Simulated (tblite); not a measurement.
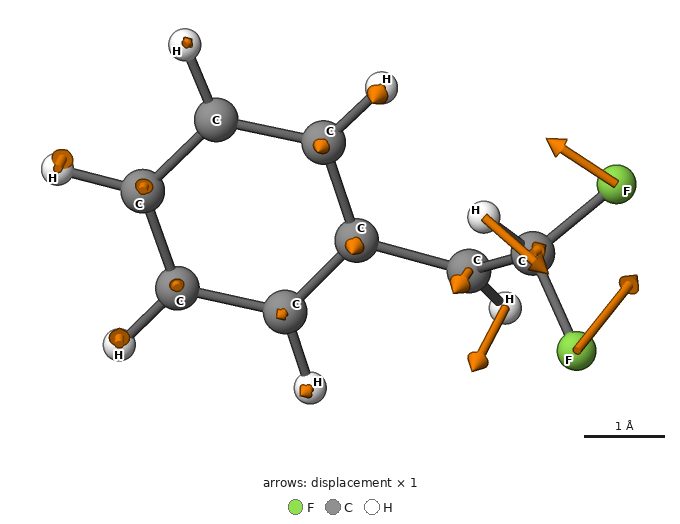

A relaxation of C$_{8}$H$_{7}$F$_{2}$ (charge +1). The starting structure is drawn; orange arrows show the displacements, at their true length. The two geometries are superimposed by the best rigid fit.

The picture is a ball-and-stick view, seen at a tilt.

These are results of tblite 0.8.0, GFN2-xTB geometry optimisation, gas phase, not measurements. 

Q: What happened in the run?

A: The atom that moves furthest after the best rigid fit is an F atom (1.73 Å). Largest moves by element: F 1.73 Å, H 1.29 Å, C 0.54 Å. Among the contacts that change: C–C 1.461 → 1.372 Å, C–F 1.421 → 1.340 Å, C–C 1.380 → 1.441 Å, C–F 1.386 → 1.342 Å. Bond angles that change, for instance: C–C–C 118.3° → 129.1°, C–C–H 121.0° → 111.9°, F–C–C 110.4° → 115.0°. Among other motions, torsion angles change about C–C by about 95°, C–C by about 45°. Over 112 geometry steps the energy falls by 97.4 kJ/mol.

The GFN2-xTB geometry optimisation behind this (17 atoms in its input) took 2 s (wall time) on one thread of Intel Xeon at 2.7 GHz, with a peak memory of 0.18 GiB. The host was shared, so the time is rough.
